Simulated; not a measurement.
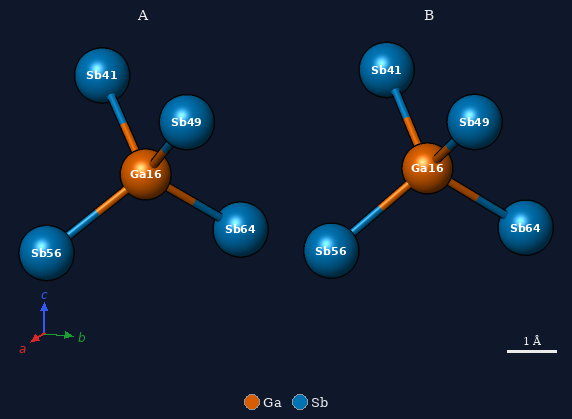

Two geometries of a defect cell of composition Ga₃₃Sb₃₂, drawn at one scale. One is the start of a relaxation, the other its converged end. Style: ball-and-stick. Shown: the atoms within 4.2 Å of the atom that moves most (axes of the cell of the calculation (origin shifted)), slightly off an axis.

Theory: DFT, PBEsol, PAW, plane waves. Settings: plane-wave cutoff 420 eV; k-point mesh 1 × 1 × 1; mesh shifted by (0.25, 0.25, 0.25); collinear spin; atoms relaxed in a fixed cell; force threshold 0.03 eV/Å; at most 80 steps.

Q: Which geometry has the lower energy?

A: Structure A is the relaxed one. The atoms of the start lie slightly off their symmetric places, so part of the fall in energy undoes that. The energy falls by 0.769 eV per cell of the calculation in 4 accepted moves (5 points after the start). The largest force component goes from 0.97 to 0.02 eV/Å. 1 step only repeated the SCF at the same geometry. The atom that moves furthest is Ga16 (0.17 Å roughly along [1 2 −2]). Largest moves by element: Ga 0.17 Å, Sb 0.15 Å. The cell stays as it was. Among the contacts that change: Ga16–Sb64 2.676 → 2.618 Å, Ga16–Sb41 2.635 → 2.675 Å, Ga16–Sb49 2.662 → 2.645 Å, Ga16–Sb56 2.631 → 2.619 Å. Bond angles that change, for instance: Sb49–Ga16–Sb64 107.4° → 112.0°, Sb41–Ga16–Sb56 110.5° → 106.8°, Sb41–Ga16–Sb49 108.8° → 106.3°. The run took 24 s on 1 × NVIDIA H100 80GB HBM3 with 4 threads of AMD EPYC 7R13 Processor, peak memory 1.9 GiB.
